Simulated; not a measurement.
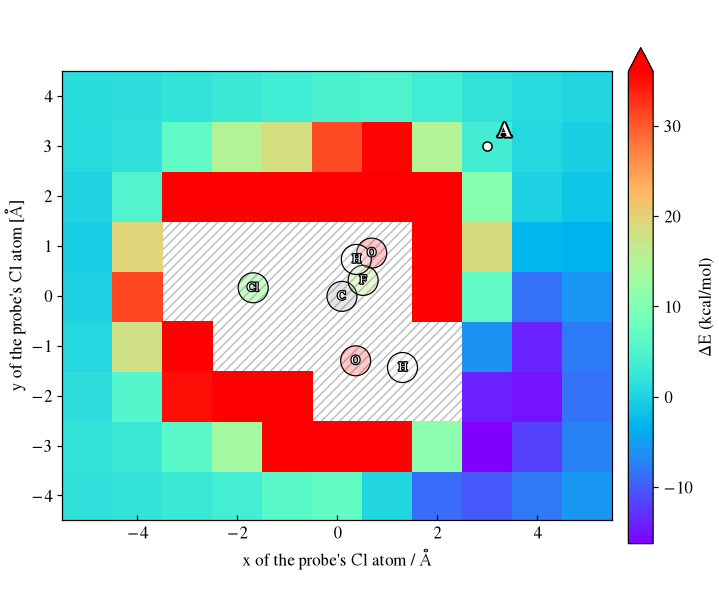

CH₂ClFO₂ (SMILES OC(O)(F)Cl) with the probe Cl-. The probe is moved over the molecule's main plane. The first coordinate is: x of the probe's Cl atom; the second: y of the probe's Cl atom. Nothing is relaxed (molecule and probe rigid). Grid: 11 × 9 points. At 18 points there is no value (left out of the scan, as a rule where atoms come close). Points are written as (first, second). Energies: kcal/mol, counted from molecule and probe far apart, each relaxed in its own basis (no counterpoise correction). Energies and slopes of some neighbouring points disagree (a jump in structure or state, or too coarse a mesh). Method: RHF/def2-SVPD.

Drawn: one coloured cell a grid point, labelled circles for the molecule's atoms, projected on the plane, one colour for all values above the top of the scale, hatched blanks where no value was computed, the point A.

Which way does the force act at A, and how strong is it?

Answer. A, at (3 Å, 3 Å), is not a stationary point. The computed force is 0.29 eV/Å in the plane, pointing up and right in the picture (components 0.24 and 0.15 eV/Å).

Timing: the run behind this (8 atoms in its input) took 9.9 min (wall time) on one thread of Arm Neoverse V2. Launch command: `dft run input.yaml --threads 1 --pin off --max-ram 2560MiB --backend cpu --events-out ev --progress --plain --runs-dir out`. The host was shared with other jobs. The program was a development build.
